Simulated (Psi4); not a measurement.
# Run report: AlH₂OF, single-point calculation

AlH₂OF, computed with CEPA(0)/6-31+G**, RHF (Psi4 1.11).

The geometry comes from this level: GFN2-xTB.

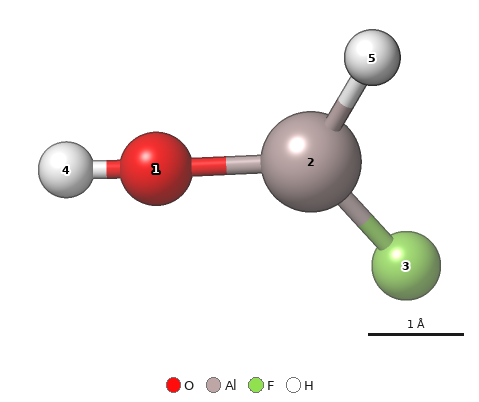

*The input geometry (ball-and-stick view, seen at a tilt; atoms are numbered from 1 in the order of the input). Sticks mark near contacts.*

### Input (job.json)
```
{
  "schema_name": "qcschema_input",
  "schema_version": 1,
  "molecule": {
    "schema_name": "qcschema_molecule",
    "schema_version": 2,
    "symbols": ["O", "Al", "F", "H", "H"],
    "geometry": [-1.93077098, 0.61569167, -0.61845067, 0.89378377, -0.2628798, 0.27230953, 1.47168091, -2.96101186, 1.72354361, -3.53594214, 1.18801412, -1.16091545, 3.10122954, 1.42018587, -0.21648702],
    "molecular_charge": 0,
    "molecular_multiplicity": 1,
    "fix_symmetry": "c1"
  },
  "driver": "energy",
  "model": {
    "method": "cepa(0)",
    "basis": "6-31+G**"
  },
  "keywords": {
    "scf_type": "cd",
    "freeze_core": true,
    "level_shift": 0.5,
    "maxiter": 60
  }
}
```

Command:
```bash
psi4 --qcschema job.json -n 1 --memory 1600MB
```

### Log
```
Psi4 1.11 release

   => Loading Basis Set <=

    Name: 6-31+G**
    Role: ORBITAL
    Keyword: BASIS

         ---------------------------------------------------------
                                   SCF
                              RHF Reference
                        1 Threads,   1525 MiB Core
         ---------------------------------------------------------

  ==> Geometry <==

    Molecular point group: c1
    Full point group: C1

    Geometry (in Bohr), charge = 0, multiplicity = 1:

       Center              X                  Y                   Z               Mass
    ------------   -----------------  -----------------  -----------------  -----------------
         O           -2.255109986562     1.410666682484    -1.068699647961    15.994914619570
         AL           0.569444763438     0.532095212484    -0.177939447961    26.981538530000
         F            1.147341903438    -2.166036847516     1.273294632039    18.998403162730
         H           -3.860281146562     1.982989132484    -1.611164427961     1.007825032230
         H            2.776890533438     2.215160882484    -0.666735997961     1.007825032230

  Running in c1 symmetry.

  Rotational constants: A =      1.24334  B =      0.21502  C =      0.18332 [cm^-1]
  Rotational constants: A =  37274.33176  B =   6446.11125  C =   5495.70275 [MHz]
  Nuclear repulsion =  100.879089164289994

  Charge       = 0
  Multiplicity = 1
  Electrons    = 32
  Nalpha       = 16
  Nbeta        = 16

  ==> Algorithm <==

  SCF Algorithm Type is CD.
  DIIS enabled.
  MOM disabled.
  Fractional occupation disabled.
  Guess Type is SAD.
  Energy threshold   = 1.00e-08
  Density threshold  = 1.00e-08
  Integral threshold = 1.00e-12

  ==> Primary Basis <==

  Basis Set: 6-31+G**
    Blend: 6-31+G**
    Number of shells: 32
    Number of basis functions: 71
    Number of Cartesian functions: 71
    Spherical Harmonics?: false
    Max angular momentum: 2

  ==> Integral Setup <==

  ==> CDJK: Cholesky-decomposed J/K Matrices <==

    J tasked:                     Yes
    K tasked:                     Yes
    wK tasked:                     No
    Integrals threads:              1
    Memory [MiB]:                1144
    Algorithm:                   Core
    Integral Cache:              NONE
    Schwarz Cutoff:             1E-12
    Cholesky tolerance:      1.00E-04
    No. Cholesky vectors:         273

  Minimum eigenvalue in the overlap matrix is 1.5343792865E-03.
  Reciprocal condition number of the overlap matrix is 2.0650774945E-04.
    Using symmetric orthogonalization.

  ==> Pre-Iterations <==

  SCF Guess: Superposition of Atomic Densities via on-the-fly atomic UHF (no occupation information).

   -------------------------
    Irrep   Nso     Nmo
   -------------------------
     A         71      71
   -------------------------
    Total      71      71
   -------------------------

  ==> Iterations <==

                        Total Energy        Delta E     RMS |[F,P]|

   @RHF iter SAD:  -416.28586908473335   -4.16286e+02   0.00000e+00
   @RHF iter   1:  -417.36843311746560   -1.08256e+00   8.71653e-03 DIIS/ADIIS
   @RHF iter   2:  -417.44651128640413   -7.80782e-02   6.02314e-03 DIIS/ADIIS
   @RHF iter   3:  -417.50581254492641   -5.93013e-02   2.95635e-04 DIIS/ADIIS
   @RHF iter   4:  -417.50606957389590   -2.57029e-04   7.37538e-05 DIIS
   @RHF iter   5:  -417.50608222292931   -1.26490e-05   2.76182e-05 DIIS
   @RHF iter   6:  -417.50608399118539   -1.76826e-06   6.90098e-06 DIIS
   @RHF iter   7:  -417.50608418465015   -1.93465e-07   1.30534e-06 DIIS
   @RHF iter   8:  -417.50608419841956   -1.37694e-08   2.77577e-07 DIIS
   @RHF iter   9:  -417.50608419905655   -6.36987e-10   6.37930e-08 DIIS
   @RHF iter  10:  -417.50608419908809   -3.15481e-11   1.13792e-08 DIIS
   @RHF iter  11:  -417.50608419908872   -6.25278e-13   2.41743e-09 DIIS
  Energy and wave function converged.

  ==> Post-Iterations <==

    Orbital Energies [Eh]
    ---------------------

    Doubly Occupied:

       1A    -58.488095     2A    -26.263630     3A    -20.564851
       4A     -4.910974     5A     -3.226966     6A     -3.225856
       7A     -3.224112     8A     -1.536197     9A     -1.324901
      10A     -0.747261    11A     -0.665150    12A     -0.620916
      13A     -0.617574    14A     -0.528387    15A     -0.520660
      16A     -0.478572

    Virtual:

      17A      0.049667    18A      0.051817    19A      0.070516
      20A      0.074964    21A      0.133531    22A      0.146883
      23A      0.192517    24A      0.211378    25A      0.278033
      26A      0.288661    27A      0.290973    28A      0.370855
      29A      0.373346    30A      0.377548    31A      0.392834
      32A      0.426043    33A      0.433044    34A      0.492223
      35A      0.512394    36A      0.610762    37A      0.640998
      38A      0.691424    39A      0.760542    40A      0.806552
      41A      1.034012    42A      1.131765    43A      1.352751
      44A      1.454416    45A      1.464456    46A      1.477584
      47A      1.751239    48A      1.862153    49A      1.878805
      50A      1.929012    51A      1.991634    52A      2.023244
      53A      2.071994    54A      2.078381    55A      2.115029
      56A      2.171171    57A      2.236294    58A      2.302216
      59A      2.335864    60A      2.368493    61A      2.407694
      62A      2.469068    63A      2.600203    64A      2.933187
      65A      2.952625    66A      2.998928    67A      3.048372
      68A      3.233329    69A      3.947365    70A      4.628004
      71A      5.819297

    Final Occupation by Irrep:
              A
    DOCC [    16 ]
    NA   [    16 ]
    NB   [    16 ]

  @RHF Final Energy:  -417.50608419908872

   => Energetics <=

    Nuclear Repulsion Energy =            100.8790891642899936
    One-Electron Energy =                -782.8821429215180387
    Two-Electron Energy =                 264.4969695581393125
    Total Energy =                       -417.5060841990887184

Computation Completed

Properties will be evaluated at   0.000000,   0.000000,   0.000000 [a0]

Properties computed using the SCF density matrix

 Multipole Moments:

 ------------------------------------------------------------------------------------
     Multipole            Electronic (a.u.)      Nuclear  (a.u.)        Total (a.u.)
 ------------------------------------------------------------------------------------

 L = 1.  Multiply by 2.5417464519 to convert [e a0] to [Debye]
 Dipole X            :          0.8342298           -1.3954114           -0.5611817
 Dipole Y            :         -2.2698908            2.9063896            0.6364988
 Dipole Z            :          1.2676729           -1.6810587           -0.4133858
 Magnitude           :                                                    0.9438980

 ------------------------------------------------------------------------------------

	total time  =          2 seconds =       0.03 minutes
 MINTS: Wrapper to libmints.

   Calculation information:
      Number of threads:                 1
      Number of atoms:                   5
      Number of AO shells:              32
      Number of SO shells:              32
      Number of primitives:             73
      Number of atomic orbitals:        71
      Number of basis functions:        71

      Number of irreps:                  1
      Integral cutoff                 1.00e-12
      Number of functions per irrep: [  71 ]

 OEINTS: Overlap, kinetic, potential, dipole, and quadrupole integrals
         stored in file 35.

      Computing two-electron integrals...done
      Computed 3079447 non-zero two-electron integrals.
        Stored in file 33.

        ==> Transform all two-electron integrals <==

	Presorting SO-basis two-electron integrals.
	Sorting File: SO Ints (nn|nn) nbuckets = 1
	Constructing frozen core operators
	Starting first half-transformation.
	Sorting half-transformed integrals.
	First half integral transformation complete.
	Starting second half-transformation.
	Two-electron integral transformation complete.

	total time  =          1 seconds =       0.02 minutes

        **********************************************************
        *                                                        *
        *                   CCSD Integral Sort                   *
        *                                                        *
        **********************************************************

        CC integral sort will use                    108.56 mb

        Number of (ab|cd) temporary files:                2
        Number of (ab|ci) temporary files:                3
        Starting temporary file number:                 270

        Initial sort........done.

        Sort (IJ|KL)........done.
        Sort (IJ|KA) 1/2....done.
        Sort (IJ|KA) 2/2....done.
        Sort (IA|JB)........done.
        Sort (IJ|AB)........done.
        Sort (IA|BC) 1/3....done.
        Sort (IA|BC) 2/3....done.
        Sort (IA|BC) 3/3....done.
        Sort (AB|CD) 1/2....done.
        Sort (AB|CD) 2/2....done.

	total time  =          1 seconds =       0.02 minutes

        *******************************************************
        *                                                     *
        *                       CEPA(0)                       *
        *        Coupled Electron Pair Approximation          *
        *                  (Linearized CCSD)                  *
        *                                                     *
        *                                                     *
        *******************************************************

  ==> Input parameters <==

        Freeze core orbitals?                 yes
        Use frozen natural orbitals?           no
        r_convergence:                  1.000e-07
        e_convergence:                  1.000e-06
        Number of DIIS vectors:                 8
        Number of frozen core orbitals:         7
        Number of active occupied orbitals:     9
        Number of active virtual orbitals:     55
        Number of frozen virtual orbitals:      0

  ==> Memory <==

        available memory =                           1525.88 mb
        minimum memory requirements for QCISD =         5.67 mb
        (T) algorithm:                                  4.08 mb (low-memory)
        memory requirements for QCISD(T) =              4.08 mb

  ==> Define tiling <==

        v(ab,cd) diagrams will be evaluated in   1 blocks.
        v(ab,ci) diagrams will be evaluated in   1 blocks over ov2.
        v(ab,ci) diagrams will be evaluated in   1 blocks over ov.

  Allocate cpu memory (    23.76 mb).....done.
  Initialize cpu memory..................done.

  Begin CEPA(0) iterations

   Iter  DIIS          Energy       d(Energy)          |d(T)|     time
      0   0 1   -0.4290591552   -0.4290591552    0.2939140120        0
      1   1 1   -0.4297785637   -0.0007194085    0.0690568630        0
      2   2 1   -0.4445980207   -0.0148194570    0.0267107980        1
      3   3 1   -0.4467798536   -0.0021818329    0.0136232716        0
      4   4 1   -0.4474969619   -0.0007171083    0.0038562231        0
      5   5 1   -0.4475557800   -0.0000588181    0.0018858177        0
      6   6 1   -0.4475684824   -0.0000127024    0.0006737700        0
      7   7 1   -0.4475703750   -0.0000018927    0.0002440350        0
      8   8 1   -0.4475706248   -0.0000002497    0.0000910832        0
      9   8 2   -0.4475706547   -0.0000000300    0.0000406584        1
     10   8 3   -0.4475706609   -0.0000000062    0.0000183001        0
     11   8 4   -0.4475706622   -0.0000000013    0.0000076143        0
     12   8 5   -0.4475706624   -0.0000000002    0.0000031475        0
     13   8 6   -0.4475706625   -0.0000000000    0.0000015611        0
     14   8 7   -0.4475706625   -0.0000000000    0.0000006589        0
     15   8 8   -0.4475706625   -0.0000000000    0.0000002827        0
     16   8 1   -0.4475706625   -0.0000000000    0.0000001277        1
     17   8 2   -0.4475706625   -0.0000000000    0.0000000505        0

  CEPA(0) iterations converged!

  CEPA(0) variational energy:      -0.447570662493
  CEPA(0) transition energy:       -0.447570662465

        OS SCS-MP2 correlation energy:          -0.379974310032
        SS SCS-MP2 correlation energy:          -0.037471298948
        SCS-MP2 correlation energy:             -0.417445608980
      * SCS-MP2 total energy:                 -417.923529808069

        OS MP2 correlation energy:              -0.316645258360
        SS MP2 correlation energy:              -0.112413896844
        MP2 correlation energy:                 -0.429059155204
      * MP2 total energy:                     -417.935143354293

        OS CEPA(0) correlation energy:          -0.349090114637
        SS CEPA(0) correlation energy:          -0.098480547828
        CEPA(0) correlation energy:             -0.447570662493
      * CEPA(0) total energy:                 -417.953654861582

  Total time for CEPA(0) iterations:       1.34 s (user)
                                        0.76 s (system)
                                           3 s (total)

  Time per iteration:                   0.08 s (user)
                                        0.04 s (system)
                                        0.18 s (total)

	total time  =          3 seconds =       0.05 minutes

    Psi4 run time: 0:00:07.25
```

### File result.json
```
{
 "driver": "energy",
 "model": {
  "method": "cepa(0)",
  "basis": "6-31+G**"
 },
 "success": true,
 "return_result": -417.953654861582,
 "properties": {
  "calcinfo_nbasis": 71,
  "calcinfo_nmo": 71,
  "calcinfo_nalpha": 16,
  "calcinfo_nbeta": 16,
  "calcinfo_natom": 5,
  "nuclear_repulsion_energy": 100.87908916429,
  "return_energy": -417.953654861582,
  "scf_one_electron_energy": -782.882142921518,
  "scf_two_electron_energy": 264.4969695581393,
  "scf_dipole_moment": [-0.5611816603132205, 0.636498782296762, -0.4133858432498334],
  "scf_total_energy": -417.5060841990887,
  "scf_iterations": 11,
  "mp2_same_spin_correlation_energy": -0.1124138968438728,
  "mp2_opposite_spin_correlation_energy": -0.3166452583600198,
  "mp2_singles_energy": 0.0,
  "mp2_doubles_energy": -0.4290591552038926,
  "mp2_correlation_energy": -0.4290591552038926,
  "mp2_total_energy": -417.9351433542926
 }
}
```

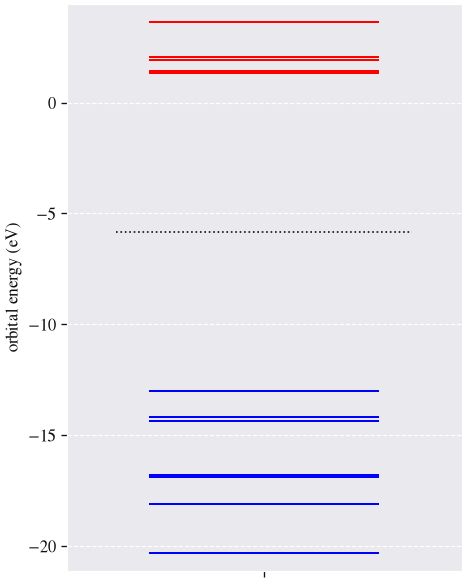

*Orbital energies near the frontier (SCF reference); the dotted line parts filled from empty levels, and levels within 0.02 eV of each other stand side by side.*

Highest filled −13.02 eV, lowest empty 1.35 eV, 14.37 eV apart.

### Key numbers

- outcome: converged
- total energy: −417.953655 hartree
- SCF energy: −417.506084 hartree
- MP2 energy: −417.935143 hartree
- correlation energy: −0.447571 hartree
- basis functions: 71
- HOMO of the SCF reference: −13.02 eV
- LUMO of the SCF reference: 1.35 eV
- hardware: 1 thread of Intel Xeon (Sapphire Rapids), 64 GiB of memory available, shared host
- wall time: 9 s
- peak memory: 0.37 GiB

### Notes

Settings chosen away from the usual ones: level_shift set to 0.5.
